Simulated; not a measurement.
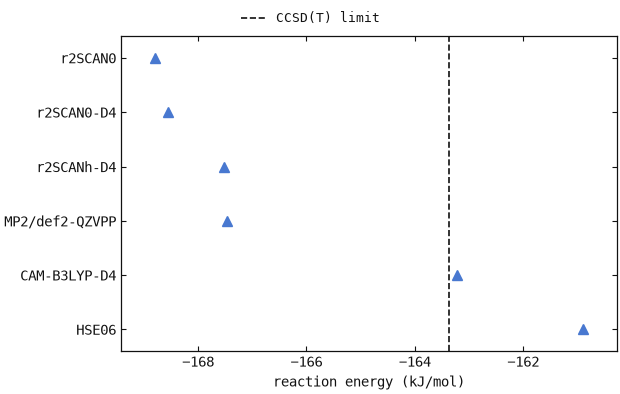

Electronic reaction energy of C₂H₇AlO₂ (C[O][Al]([CH3])[OH]) + HCl (Cl) → CH₄AlClO₂ (C[O][Al]([OH])[Cl]) + CH₄ (C) (SMILES in brackets) at several levels (functionals in def2-TZVPP unless a basis is named), isolated molecules at PBE0-D4 triple-zeta geometries, minima by their frequencies, no zero-point or thermal terms. The line is frozen-core CCSD(T) at the basis limit (MP2 extrapolated from triple and quadruple zeta, plus CCSD(T) less MP2 in a smaller set). No dispersion term is added to r2SCAN0 and HSE06. The distance of MP2/def2-QZVPP to the limit includes basis error.

**Which level comes closest to the line (CCSD(T) limit), and which misses most?**

Closest CAM-B3LYP-D4 (−163.2 kJ/mol), against −163.4 kJ/mol; farthest r2SCAN0 (−168.8 kJ/mol).

**Give the values.**

```csv
level,kJ/mol,less CCSD(T) limit
r2SCAN0,−168.8,−5.4
r2SCAN0-D4,−168.6,−5.2
r2SCANh-D4,−167.5,−4.1
MP2/def2-QZVPP,−167.5,−4.1
CAM-B3LYP-D4,−163.2,0.2
HSE06,−160.9,2.5
CCSD(T) limit,−163.4,0.0
```

Note: one conformer of each flexible molecule.
